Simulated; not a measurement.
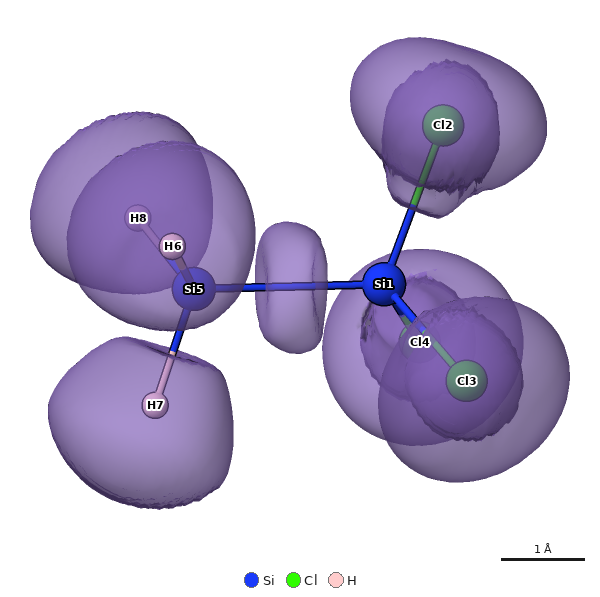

Figure 1: Cl₃H₃Si₂ (SMILES [Si](Cl)(Cl)(Cl)[SiH3]). Isosurface of the electron localisation function at 0.8 (purple), seen at a tilt. Only the valence region is drawn (cores and ρ < 0.01 e/Å³ removed).

Level of theory: DFT PBE, Gaussian basis def2-TZVP.

```yaml
atoms:
  - { symbol: Si, position_ang: [-1.1889, -0.2177, -1.5207] }
  - { symbol: Cl, position_ang: [0.3277, 0.1441, -0.1707] }
  - { symbol: Cl, position_ang: [-2.3338, -1.7758, -0.8032] }
  - { symbol: Cl, position_ang: [-0.3382, -0.8095, -3.3038] }
  - { symbol: Si, position_ang: [-2.4997, 1.7001, -1.8257] }
  - { symbol: H, position_ang: [-3.0920, 2.0880, -0.5107] }
  - { symbol: H, position_ang: [-3.5804, 1.3888, -2.8084] }
  - { symbol: H, position_ang: [-1.6286, 2.7967, -2.3446] }
```

Where are the electrons localised?

Answer. The surface consists of one region between bonded Si–Si atoms (shared pairs), three regions around hydrogen nuclei and three regions on Cl in which the atom's valence shell and bonds are merged.

Values along some short contacts:
Si–Cl (2.06 Å): the ELF peaks at about 0.85 between the atoms; a polar covalent bond. Si–Si (2.34 Å): the ELF peaks at about 1 between the atoms; a shared electron pair.

The PBE relaxation behind this (8 atoms in its input) needed 40 s of wall time on 4 threads of AMD EPYC (Zen 3), with a peak memory of 0.31 GiB. The command was `dft run input.yaml --threads 4 --pin off --max-ram 10240MiB --backend cpu --events-out ev --progress --plain --runs-dir out`. The host was shared with other jobs. The program was a development build.
